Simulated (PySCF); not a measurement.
EPR calculation, with input and output: Al2As2H7O

Al2As2H7O, multiplicity 2, computed with UKS BHandHLYP, IGLO-III on Al O, def2-TZVP-core on As, pcH-1 on H, non-relativistic, mean-field spin-orbit, GIAO (PySCF 2.14.0).

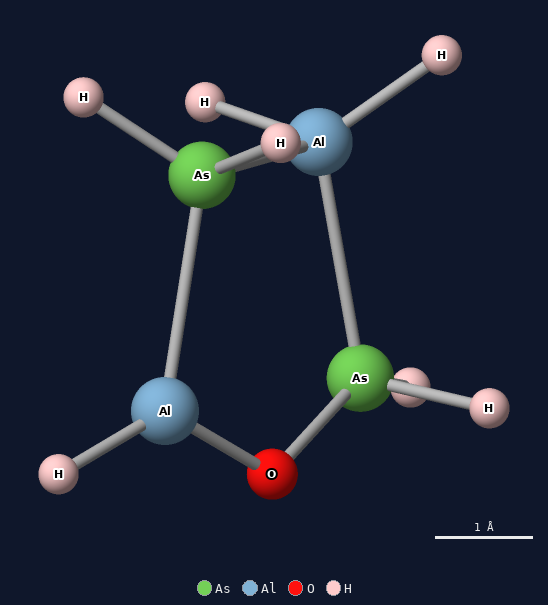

Figure 1. The structure as given in the input (ball-and-stick view, seen at a tilt). Sticks mark near contacts.

Input file
```
{"job": {"kind": "epr", "xc": "BHandHLYP"}, "charge": 0, "multiplicity": 2}
As     0.232351     1.622669    -0.445303
Al     1.657147    -0.501501    -0.389170
As    -0.228431    -1.860584     0.545760
Al    -2.087198     0.822813    -0.069676
O     -1.906003    -0.678884     0.647376
H      0.351000     2.572229    -1.608660
H      0.505848     2.593846     0.676327
H      1.824340    -0.862837    -1.933451
H      2.873208    -0.230654     0.602794
H     -0.135384    -1.832108     2.050149
H      0.316847    -3.324481     0.424802
H     -3.365346     1.651806    -0.483831
```

The first line tells a small driver script what to run in PySCF; the rest is the geometry in Å.

Run on 1 CPU thread, shared host.

Launched with:
```bash
OMP_NUM_THREADS=1 python <driver script> task.json out
```

Output
```
UKS, coarse grid
  cycle   1  E = -5035.80191455  |g| = 1.68e+00
  cycle   2  E = -5034.97521961  |g| = 1.62e+00
  cycle   3  E = -5035.76081003  |g| = 8.75e-01
  cycle   4  E = -5036.03654409  |g| = 1.27e-01
  cycle   5  E = -5036.04028443  |g| = 5.26e-02
  cycle   6  E = -5036.04092026  |g| = 1.08e-02
  cycle   7  E = -5036.04102841  |g| = 3.85e-03
  cycle   8  E = -5036.04106128  |g| = 2.22e-03
  cycle   9  E = -5036.04107631  |g| = 9.31e-04
  cycle  10  E = -5036.04107596  |g| = 4.45e-04
UKS, final grid
  cycle   1  E = -5036.04116672  |g| = 3.13e-04
  cycle   2  E = -5036.04116674  |g| = 4.45e-04
  cycle   3  E = -5036.04116682  |g| = 9.87e-05
  cycle   4  E = -5036.04116684  |g| = 8.03e-05
  cycle   5  E = -5036.04116685  |g| = 1.29e-05
  cycle   6  E = -5036.04116685  |g| = 5.39e-06
E = -5036.04116685 Eh   <S^2> = 0.7580 (exact 0.7500)
g shifts (ppm)      1          2          3
  rmc          -242       -242       -242
  gc             44         56         43
  oz_so       -1901      13435      22347
  total       -2098      13249      22148
hyperfine (MHz)  atom isotope    a_iso     a_fc   dipolar eigenvalues
    0  75As     -16.05     -16.16     -1.66      0.17      1.50
    1  27Al       4.70       4.86     -5.10     -3.71      8.81
    2  75As    1796.11    1813.25   -173.71   -110.32    284.03
    3  27Al      40.19      40.22     -5.99     -4.46     10.45
    4   17O    -218.01    -217.82    -63.82     30.43     33.39
    5    1H      -2.90      -2.90     -0.60     -0.44      1.04
    6    1H      -0.88      -0.88     -0.80     -0.46      1.26
    7    1H      -1.89      -1.88     -1.52     -1.13      2.65
    8    1H      35.17      35.18     -1.46     -0.61      2.06
    9    1H     -46.44     -46.63     -8.04     -0.89      8.93
   10    1H     245.75     245.43     -6.84      1.39      5.45
   11    1H      22.64      22.64     -1.25     -0.92      2.17
```

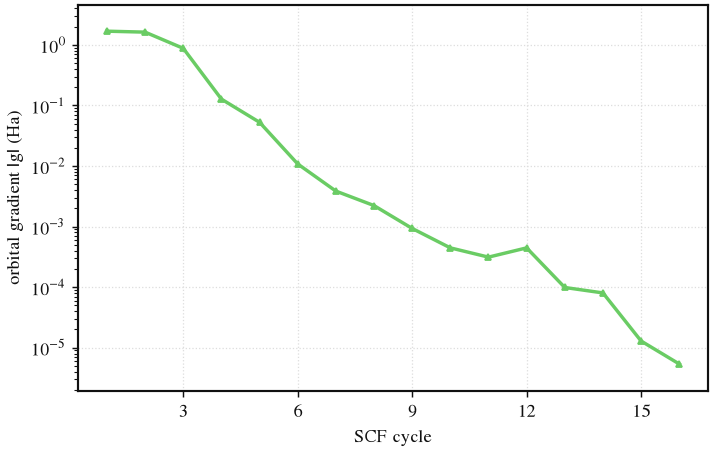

Figure 2. Convergence of the self-consistent field: orbital gradient |g| against the SCF cycle. All cycles printed in the log are drawn one after another.

Key numbers

```csv
quantity,value
outcome,converged
total energy,−5036.041167 hartree
⟨S²⟩,0.758
isotropic g,2.0134
wall time,9 min
peak memory,1.5 GiB
```

Hardware used: one thread of Arm Neoverse V1. The machine was shared with other jobs.
